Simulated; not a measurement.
Single-point calculation of Gd8Se4O7

The run: single-point calculation of Gd8Se4O7 (defect cell, 19 atoms in the cell). Method and program: DFT, PBE, plane waves, PAW, Ueff = 4 eV on Gd f.

The run did not end well.

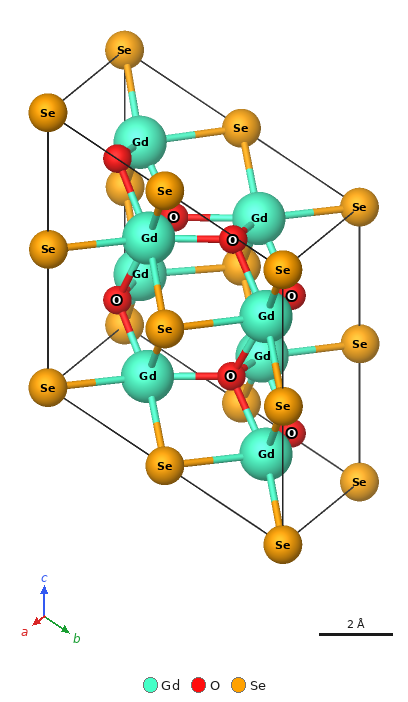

**Figure 1.** The structure (ball-and-stick view of the cell of the calculation, seen slightly off an axis). An atom can appear more than once, as a periodic image.

### Input file
```yaml
crystal:
  lattice:
    - [0.0, 0.0, -6.9111103409]
    - [-3.9054081708, 6.764365376, 0.0]
    - [7.8108163415, 0.0, 0.0]
  atoms:
    - { symbol: Gd, position: [0.72269898, 0.3331538955, 0.1673062261], spin: 7.48 }
    - { symbol: Gd, position: [0.7085010306, 0.8327889758, 0.1665500818], spin: 7.48 }
    - { symbol: Gd, position: [0.7085038138, 0.3339067724, 0.6676908057], spin: 7.48 }
    - { symbol: Gd, position: [0.7085090588, 0.832781364, 0.6676663967], spin: 7.48 }
    - { symbol: Gd, position: [0.2874948984, 0.160110734, 0.3403664328], spin: 7.48 }
    - { symbol: Gd, position: [0.2875047354, 0.6792536709, 0.3403562655], spin: 7.48 }
    - { symbol: Gd, position: [0.2874796019, 0.1601145098, 0.8212202509], spin: 7.48 }
    - { symbol: Gd, position: [0.2905370018, 0.6664941715, 0.8339667949], spin: 7.48 }
    - { symbol: O, position: [0.3746268736, 0.8329728991, 0.1668904415] }
    - { symbol: O, position: [0.374620623, 0.3335716701, 0.667530131] }
    - { symbol: O, position: [0.3746192428, 0.8329562836, 0.6674870424] }
    - { symbol: O, position: [0.6188771816, 0.1714984181, 0.3289953195] }
    - { symbol: O, position: [0.6188564719, 0.6564832254, 0.3289505285] }
    - { symbol: O, position: [0.6188594071, 0.1714797522, 0.8439770947] }
    - { symbol: O, position: [0.626532136, 0.6665005742, 0.8339573266] }
    - { symbol: Se, position: [0.004462046, 0.4990331193, 0.0014721522] }
    - { symbol: Se, position: [0.0044510002, 0.0014231753, 0.0014542705] }
    - { symbol: Se, position: [0.0044721357, 0.4990191697, 0.4990229307] }
    - { symbol: Se, position: [-0.0075997455, -0.00018058, 0.5006289681] }
  host:
    lattice:
      - [3.9054081708, 0.0, 0.0]
      - [-1.9527040854, 3.382182688, 0.0]
      - [0.0, 0.0, 6.9111103409]
    atoms:
      - { symbol: Gd, position: [0.3333333333, 0.6666666667, 0.2899612841] }
      - { symbol: Gd, position: [0.6666666667, 0.3333333333, 0.7100387159] }
      - { symbol: O, position: [0.3333333333, 0.6666666667, 0.6253759627] }
      - { symbol: O, position: [0.6666666667, 0.3333333333, 0.3746240373] }
      - { symbol: Se, position: [0.0, 0.0, 0.0] }
basis:
  ecutwfc: "550 eV"
  xc_grid: 2
kpoints:
  mp_grid: { grid: [2, 2, 2], shift: [0.0, 0.0, 0.0] }
hamiltonian:
  xc: pbe
  hubbard: { sites: [{ species: Gd, l: f, u_eff: 4.0 }], double_counting: amf }
scf:
  occupations: { method: gaussian, width: 0.02 }
  lower_state_search: "off"
  convergence: { dr2_threshold: 1.0e-09 }
output:
  forces: true
  eigenvalues: true
magnetization:
  spin_polarized: true
```

Run on 8 threads of Arm Neoverse V1, 24 GiB of memory available, shared host.

Run as:
```bash
dft run input.yaml --threads 8 --pin off --max-ram 14336MiB --backend cpu --events-out ev --progress --plain --runs-dir out
```

### Log
```
Gd: projections on atomic orbitals take those of the free atom [Kr 4d10] 4f7 5s2 5p6 5d1 6s2, of charge +0.00 (hamiltonian.pseudopotentials.projection_atoms); the dataset's partial waves leave at most 2.5e-4 of an orbital's norm unspanned inside its sphere
O: projections on atomic orbitals take those of the free atom [He] 2s2 2p4, of charge +0.00 (hamiltonian.pseudopotentials.projection_atoms); the dataset's partial waves leave at most 1.9e-8 of an orbital's norm unspanned inside its sphere
Se: projections on atomic orbitals take those of the free atom [Ar] 3d10 4s2 4p4, of charge +0.00 (hamiltonian.pseudopotentials.projection_atoms); the dataset's partial waves leave at most 2.3e-6 of an orbital's norm unspanned inside its sphere
Engine: dft, aarch64-unknown-linux-gnu
Pseudopotentials: kind: paw
Pseudopotential: Gd, paw, valence charge 18, recommended cutoff 420 eV (normal), Gd.paw
Pseudopotential: O, paw, valence charge 6, recommended cutoff 420 eV (normal), O.paw
Pseudopotential: Se, paw, valence charge 16, recommended cutoff 420 eV (normal), Se.paw
Functional definition: PBE
  parameter kappa = 0.804
  parameter beta = 0.06672455060314922
  exchange = pbe_x(kappa = kappa, mu = beta*pi^2/3)
  correlation = pbe_c(beta = beta)
Crystal: 19 atoms, lattice volume = 365.150 Å³
Basis set: ecut = 550 eV, 10617 PW (Γ), exchange–correlation on 108×120×120 points (8 copies of the dense FFT grid, shifted against one another)
Bands: 186, of which v1, the nominal top of the filled ones, is band 125 counted from 1 (124 counted from 0)
Symmetry: 1 space group operations
Space group: P1 (ITA 1), of the structure as read, at distance tolerance 7.1e-5 Å
Magnetic group: BNS 1.1 (UNI 1), of the structure as read, at distance tolerance 7.1e-5 Å
k-points: 8
Non-local potential: Gd, projectors of the file, l = 0: 3, l = 1: 2, l = 2: 2, l = 3: 3
Non-local potential: O, projectors of the file, l = 0: 2, l = 1: 2, l = 2: 1
Non-local potential: Se, projectors of the file, l = 0: 2, l = 1: 2, l = 2: 3, l = 3: 1
PAW form: soft (Blöchl's): semilocal exchange-correlation on the pseudo side does not see the compensation charge
PAW one-centre angular grid: Gd, 590 points (default); XC on 64 Gauss nodes
PAW one-centre angular grid: O, 110 points (default); XC on 64 Gauss nodes
PAW one-centre angular grid: Se, 590 points (default); XC on 64 Gauss nodes
Initial density: superposition of atomic densities (chi_scale 0.1, normalization cell, long waves kept (reshape's long-wave potential 0.23 eV rms))
Starting moments: Σ|m| = 59.84 μB on 8 of 19 sites
Initial wavefunctions: pseudopotential atomic-orbital guess
Functional: x = pbe(κ = 0.804, μ = 0.2195149727645171), c = pbe(β = 0.06672455060314922)
SCF iter   1: F=—  HF=-100527.176042 eV  |F-HF|=—  |Δ(HF+E_count)|=         —  Δρ=2.06e-1 (↑2.06e-1 ↓1.68e-1)  dr2=1.49e2  dr2_m=9.35e1  M=52.000 μB ∫|m|=52.047 μB  β_m=0.30  ethr=3.10e-3  ⟨swp⟩=5.9  Hψ=10526  notcnv=0  defer=10
preconditioner: auto → Kerker (q_TF=auto, 2.561 Å⁻¹)  [metal: Δε(μ)=0.004 eV  Ē_g=11.339 eV  σ=0.020 eV  W_gap=0.10  n_scr=94 (ndim 8)  ℏωp=27.1 eV  f_vac=0.000  D(μ)=105.90/eV (n_scr^D=2300)]
spin=Collinear: Kerker preconditioning applied to the charge; magnetization (m = ρ↑ − ρ↓) channel mixes plain (no charge-response kernel on spin).
SCF iter   2: F=—  HF=-100546.907792 eV  |F-HF|=—  |Δ(HF+E_count)|=    1.97e1  Δρ=4.77e-1 (↑4.77e-1 ↓4.29e-1)  dr2=2.95e3  dr2_m=1.91e2  M=14.047 μB ∫|m|=16.316 μB  β_m=0.30  ethr=3.10e-3  ⟨swp⟩=4.4  Hψ=6517  notcnv=0  defer=435
SCF iter   3: F=—  HF=-100579.039596 eV  |F-HF|=—  |Δ(HF+E_count)|=    3.21e1  Δρ=4.42e-1 (↑4.31e-1 ↓4.42e-1)  dr2=3.18e3  dr2_m=1.20e2  M=16.000 μB ∫|m|=18.004 μB  β_m=0.30  ethr=3.10e-3  ⟨swp⟩=3.9  Hψ=7378  notcnv=0  defer=461
SCF iter   4: F=—  HF=-100554.668777 eV  |F-HF|=—  |Δ(HF+E_count)|=    2.44e1  Δρ=3.83e-1 (↑3.83e-1 ↓2.36e-1)  dr2=8.91e2  dr2_m=1.84e2  M=40.000 μB ∫|m|=40.165 μB  β_m=0.30  ethr=3.10e-3  ⟨swp⟩=4.0  Hψ=6808  notcnv=0  defer=453
SCF iter   5: F=—  HF=-100528.885755 eV  |F-HF|=—  |Δ(HF+E_count)|=    2.58e1  Δρ=2.39e-1 (↑2.21e-1 ↓2.39e-1)  dr2=1.74e1  dr2_m=1.74e2  M=55.000 μB ∫|m|=55.193 μB  β_m=1.00  ethr=3.10e-3  ⟨swp⟩=4.0  Hψ=5975  notcnv=0  defer=479
SCF iter   6: F=—  HF=-100513.704925 eV  |F-HF|=—  |Δ(HF+E_count)|=    1.52e1  Δρ=1.59e-1 (↑1.27e-1 ↓1.59e-1)  dr2=2.73e2  dr2_m=2.13e1  M=48.040 μB ∫|m|=48.474 μB  β_m=0.30  ethr=3.10e-3  ⟨swp⟩=3.8  Hψ=5818  notcnv=0  defer=456
SCF iter   7: F=—  HF=-100531.563092 eV  |F-HF|=—  |Δ(HF+E_count)|=    1.79e1  Δρ=1.18e-1 (↑4.72e-2 ↓1.18e-1)  dr2=9.26e1  dr2_m=1.02e1  M=51.142 μB ∫|m|=51.194 μB  β_m=0.30  ethr=3.10e-3  ⟨swp⟩=4.1  Hψ=7225  notcnv=0  defer=468
SCF iter   8: F=—  HF=-100537.135516 eV  |F-HF|=—  |Δ(HF+E_count)|=    5.57e0  Δρ=1.25e-1 (↑4.77e-2 ↓1.25e-1)  dr2=9.46e1  dr2_m=1.33e1  M=52.221 μB ∫|m|=52.312 μB  β_m=0.30  ethr=3.10e-3  ⟨swp⟩=3.4  Hψ=6081  notcnv=0  defer=469
SCF iter   9: F=—  HF=-100539.014645 eV  |F-HF|=—  |Δ(HF+E_count)|=    1.88e0  Δρ=1.07e-1 (↑4.96e-2 ↓1.07e-1)  dr2=5.01e1  dr2_m=1.48e1  M=54.000 μB ∫|m|=54.037 μB  β_m=0.30  ethr=3.10e-3  ⟨swp⟩=3.0  Hψ=4907  notcnv=0  defer=471
SCF iter  10: F=—  HF=-100543.165003 eV  |F-HF|=—  |Δ(HF+E_count)|=    4.15e0  Δρ=6.08e-2 (↑4.16e-2 ↓6.08e-2)  dr2=1.28e1  dr2_m=6.26e0  M=56.000 μB ∫|m|=56.186 μB  β_m=1.00  ethr=3.10e-3  ⟨swp⟩=3.8  Hψ=6426  notcnv=0  defer=453
SCF iter  11: F=—  HF=-100542.185165 eV  |F-HF|=—  |Δ(HF+E_count)|=   9.80e-1  Δρ=2.91e-2 (↑2.91e-2 ↓2.09e-2)  dr2=9.63e0  dr2_m=3.17e-1  M=56.000 μB ∫|m|=56.272 μB  β_m=1.00  ethr=3.10e-3  ⟨swp⟩=3.6  Hψ=6515  notcnv=0  defer=440
SCF iter  12: F=—  HF=-100550.373246 eV  |F-HF|=—  |Δ(HF+E_count)|=    8.19e0  Δρ=2.19e-1 (↑1.05e-1 ↓2.19e-1)  dr2=3.29e2  dr2_m=3.91e1  M=48.927 μB ∫|m|=49.373 μB  β_m=0.30  ethr=3.10e-3  ⟨swp⟩=3.9  Hψ=7092  notcnv=0  defer=434
SCF iter  13: F=—  HF=-100563.503108 eV  |F-HF|=—  |Δ(HF+E_count)|=    1.31e1  Δρ=3.04e-1 (↑3.04e-1 ↓2.39e-1)  dr2=9.52e2  dr2_m=8.86e1  M=38.000 μB ∫|m|=39.024 μB  β_m=0.30  ethr=3.10e-3  ⟨swp⟩=5.8  Hψ=7793  notcnv=0  defer=445
SCF iter  14: F=—  HF=-100540.388895 eV  |F-HF|=—  |Δ(HF+E_count)|=    2.31e1  Δρ=8.61e-2 (↑8.61e-2 ↓8.16e-2)  dr2=5.40e0  dr2_m=2.28e1  M=54.000 μB ∫|m|=54.136 μB  β_m=0.30  ethr=3.10e-3  ⟨swp⟩=5.0  Hψ=6537  notcnv=0  defer=476
SCF iter  15: F=—  HF=-100542.737603 eV  |F-HF|=—  |Δ(HF+E_count)|=    2.35e0  Δρ=6.57e-2 (↑6.57e-2 ↓5.77e-2)  dr2=3.77e0  dr2_m=1.23e1  M=54.000 μB ∫|m|=54.140 μB  β_m=0.30  ethr=2.16e-3  ⟨swp⟩=2.2  Hψ=3936  notcnv=0  defer=468
Mixer restart at iter 15: flushing history
spin-set hold released at iteration 15 (site moments contracting): the magnetisation degrees of freedom join the quasi-Newton model from the next iteration; the mixer history was flushed
SCF iter  16: F=—  HF=-100543.428707 eV  |F-HF|=—  |Δ(HF+E_count)|=   6.91e-1  Δρ=5.25e-2 (↑4.55e-2 ↓5.25e-2)  dr2=2.20e0  dr2_m=7.81e0  M=54.000 μB ∫|m|=54.145 μB  β_m=0.65  ethr=1.51e-3  ⟨swp⟩=3.6  Hψ=4209  notcnv=0  defer=468
SCF iter  17: F=—  HF=-100552.336720 eV  |F-HF|=—  |Δ(HF+E_count)|=    8.91e0  Δρ=2.64e-1 (↑2.31e-2 ↓2.64e-1)  dr2=3.68e2  dr2_m=5.11e1  M=48.000 μB ∫|m|=48.802 μB  β_m=0.39  ethr=8.79e-4  ⟨swp⟩=4.6  Hψ=7322  notcnv=0  defer=470  recentre
SCF iter  18: F=—  HF=-100544.954154 eV  |F-HF|=—  |Δ(HF+E_count)|=    7.38e0  Δρ=2.45e-2 (↑5.55e-3 ↓2.45e-2)  dr2=2.04e0  dr2_m=6.74e-1  M=54.000 μB ∫|m|=54.188 μB  β_m=0.38  ethr=8.79e-4  ⟨swp⟩=5.5  Hψ=6565  notcnv=0  defer=452
SCF iter  19: F=—  HF=-100544.756090 eV  |F-HF|=—  |Δ(HF+E_count)|=   1.98e-1  Δρ=1.76e-2 (↑2.59e-3 ↓1.76e-2)  dr2=1.50e0  dr2_m=2.72e-1  M=54.000 μB ∫|m|=54.159 μB  β_m=0.44  ethr=8.17e-4  ⟨swp⟩=2.5  Hψ=4084  notcnv=0  defer=452
SCF iter  20: F=—  HF=-100544.689368 eV  |F-HF|=—  |Δ(HF+E_count)|=   6.67e-2  Δρ=1.55e-2 (↑1.83e-3 ↓1.55e-2)  dr2=1.17e0  dr2_m=1.98e-1  M=54.000 μB ∫|m|=54.163 μB  β_m=0.72  ethr=6.00e-4  ⟨swp⟩=2.4  Hψ=3953  notcnv=0  defer=452
SCF iter  21: F=—  HF=-100544.682178 eV  |F-HF|=—  |Δ(HF+E_count)|=   7.19e-3  Δρ=1.20e-2 (↑2.15e-3 ↓1.20e-2)  dr2=9.13e-1  dr2_m=9.03e-2  M=54.000 μB ∫|m|=54.170 μB  β_m=0.63  ethr=4.66e-4  ⟨swp⟩=3.3  Hψ=4115  notcnv=0  defer=452
SCF iter  22: F=—  HF=-100544.610117 eV  |F-HF|=—  |Δ(HF+E_count)|=   7.21e-2  Δρ=1.83e-2 (↑1.08e-3 ↓1.83e-2)  dr2=1.76e0  dr2_m=2.63e-1  M=54.000 μB ∫|m|=54.151 μB  β_m=0.40  ethr=3.65e-4  ⟨swp⟩=3.1  Hψ=4969  notcnv=0  defer=455
SCF iter  23: F=—  HF=-100544.570880 eV  |F-HF|=—  |Δ(HF+E_count)|=   3.92e-2  Δρ=1.07e-2 (↑9.43e-4 ↓1.07e-2)  dr2=5.82e-1  dr2_m=1.01e-1  M=54.000 μB ∫|m|=54.169 μB  β_m=0.38  ethr=3.65e-4  ⟨swp⟩=3.0  Hψ=3313  notcnv=0  defer=467
SCF iter  24: F=—  HF=-100544.536678 eV  |F-HF|=—  |Δ(HF+E_count)|=   3.42e-2  Δρ=9.72e-3 (↑8.62e-4 ↓9.72e-3)  dr2=4.60e-1  dr2_m=8.52e-2  M=54.000 μB ∫|m|=54.176 μB  β_m=0.05  ethr=2.33e-4  ⟨swp⟩=2.7  Hψ=3280  notcnv=0  defer=473
SCF iter  25: F=—  HF=-100544.474615 eV  |F-HF|=—  |Δ(HF+E_count)|=   6.21e-2  Δρ=8.11e-3 (↑1.52e-3 ↓8.11e-3)  dr2=2.76e-1  dr2_m=7.37e-2  M=54.000 μB ∫|m|=54.177 μB  β_m=0.19  ethr=1.84e-4  ⟨swp⟩=2.7  Hψ=3915  notcnv=0  defer=473
SCF iter  26: F=—  HF=-100544.433544 eV  |F-HF|=—  |Δ(HF+E_count)|=   4.11e-2  Δρ=3.46e-3 (↑1.29e-3 ↓3.46e-3)  dr2=6.45e-2  dr2_m=1.62e-2  M=54.000 μB ∫|m|=54.181 μB  β_m=0.47  ethr=1.10e-4  ⟨swp⟩=3.2  Hψ=5111  notcnv=0  defer=472
SCF iter  27: F=—  HF=-100544.431424 eV  |F-HF|=—  |Δ(HF+E_count)|=   2.12e-3  Δρ=3.60e-3 (↑7.53e-4 ↓3.60e-3)  dr2=6.53e-2  dr2_m=1.11e-2  M=54.000 μB ∫|m|=54.187 μB  β_m=0.66  ethr=2.58e-5  ⟨swp⟩=3.4  Hψ=4392  notcnv=0  defer=465
SCF iter  28: F=—  HF=-100544.438730 eV  |F-HF|=—  |Δ(HF+E_count)|=   7.31e-3  Δρ=3.79e-3 (↑4.80e-4 ↓3.79e-3)  dr2=7.71e-2  dr2_m=1.12e-2  M=54.000 μB ∫|m|=54.170 μB  β_m=0.57  ethr=2.58e-5  ⟨swp⟩=3.0  Hψ=4108  notcnv=0  defer=465
SCF iter  29: F=—  HF=-100544.435311 eV  |F-HF|=—  |Δ(HF+E_count)|=   3.42e-3  Δρ=2.26e-3 (↑3.10e-4 ↓2.26e-3)  dr2=2.81e-2  dr2_m=4.27e-3  M=54.000 μB ∫|m|=54.167 μB  β_m=0.69  ethr=2.58e-5  ⟨swp⟩=3.0  Hψ=4044  notcnv=0  defer=465
SCF iter  30: F=—  HF=-100544.436561 eV  |F-HF|=—  |Δ(HF+E_count)|=   1.25e-3  Δρ=1.38e-3 (↑2.46e-4 ↓1.38e-3)  dr2=1.18e-2  dr2_m=1.60e-3  M=54.000 μB ∫|m|=54.163 μB  β_m=0.84  ethr=1.12e-5  ⟨swp⟩=2.5  Hψ=3361  notcnv=0  defer=465
SCF iter  31: F=—  HF=-100544.441014 eV  |F-HF|=—  |Δ(HF+E_count)|=   4.45e-3  Δρ=1.19e-3 (↑3.99e-4 ↓1.19e-3)  dr2=8.27e-3  dr2_m=8.70e-4  M=54.000 μB ∫|m|=54.145 μB  β_m=0.67  ethr=4.71e-6  ⟨swp⟩=2.9  Hψ=5151  notcnv=0  defer=465
SCF iter  32: F=—  HF=-100544.440767 eV  |F-HF|=—  |Δ(HF+E_count)|=   2.46e-4  Δρ=4.73e-4 (↑2.12e-4 ↓4.73e-4)  dr2=1.90e-3  dr2_m=1.89e-4  M=54.000 μB ∫|m|=54.145 μB  β_m=0.78  ethr=3.31e-6  ⟨swp⟩=2.1  Hψ=4722  notcnv=0  defer=470
SCF iter  33: F=—  HF=-100544.443387 eV  |F-HF|=—  |Δ(HF+E_count)|=   2.62e-3  Δρ=9.78e-4 (↑2.83e-4 ↓9.78e-4)  dr2=6.36e-3  dr2_m=6.03e-4  M=54.000 μB ∫|m|=54.144 μB  β_m=0.47  ethr=7.61e-7  ⟨swp⟩=2.3  Hψ=4685  notcnv=0  defer=470  recentre
SCF iter  34: F=—  HF=-100544.443008 eV  |F-HF|=—  |Δ(HF+E_count)|=   3.79e-4  Δρ=7.20e-4 (↑1.77e-4 ↓7.20e-4)  dr2=2.38e-3  dr2_m=4.16e-4  M=54.000 μB ∫|m|=54.144 μB  β_m=0.21  ethr=7.61e-7  ⟨swp⟩=2.1  Hψ=4664  notcnv=0  defer=470
SCF iter  35: F=—  HF=-100544.445061 eV  |F-HF|=—  |Δ(HF+E_count)|=   2.05e-3  Δρ=2.85e-4 (↑1.48e-4 ↓2.85e-4)  dr2=3.23e-4  dr2_m=1.01e-4  M=54.000 μB ∫|m|=54.140 μB  β_m=0.66  ethr=7.61e-7  ⟨swp⟩=2.3  Hψ=4628  notcnv=0  defer=470
SCF iter  36: F=—  HF=-100544.447698 eV  |F-HF|=—  |Δ(HF+E_count)|=   2.64e-3  Δρ=4.25e-4 (↑1.30e-4 ↓4.25e-4)  dr2=9.09e-4  dr2_m=1.54e-4  M=54.000 μB ∫|m|=54.140 μB  β_m=0.83  ethr=1.29e-7  ⟨swp⟩=2.4  Hψ=4640  notcnv=0  defer=470
```

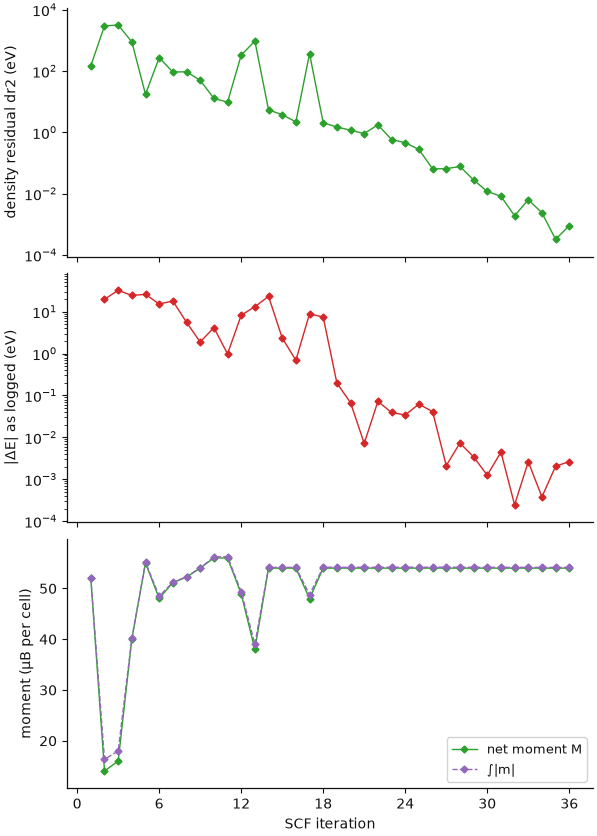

**Figure 2.** Convergence of the self-consistent field: density residual dr2, size of the energy change and magnetic moment against the SCF iteration. The run ended after 36 iterations. The net moment goes from 52.0 to 54.0 μB per cell, with excursions between 14.0 and 56.0 on the way.

```
Error: SIGTERM received: cancelled by the caller after 36 completed SCF iterations
```

### Outcome

```json
{"quantity": "outcome", "value": "stopped at the time limit"}
{"quantity": "wall time", "value": "62 s (CPU time 7.5 min)"}
{"quantity": "peak memory", "value": "4 GiB"}
```

Settings chosen away from the usual ones: basis.ecutwfc set to 550 eV (from 420); scf.convergence.dr2_threshold set to 1e-09; hamiltonian.hubbard set to {"sites": [{"species": "Gd", "l": "f", "u_eff": 4.0}], "double_counting": "amf"}. The run was cut off by its time limit, so the output is incomplete.
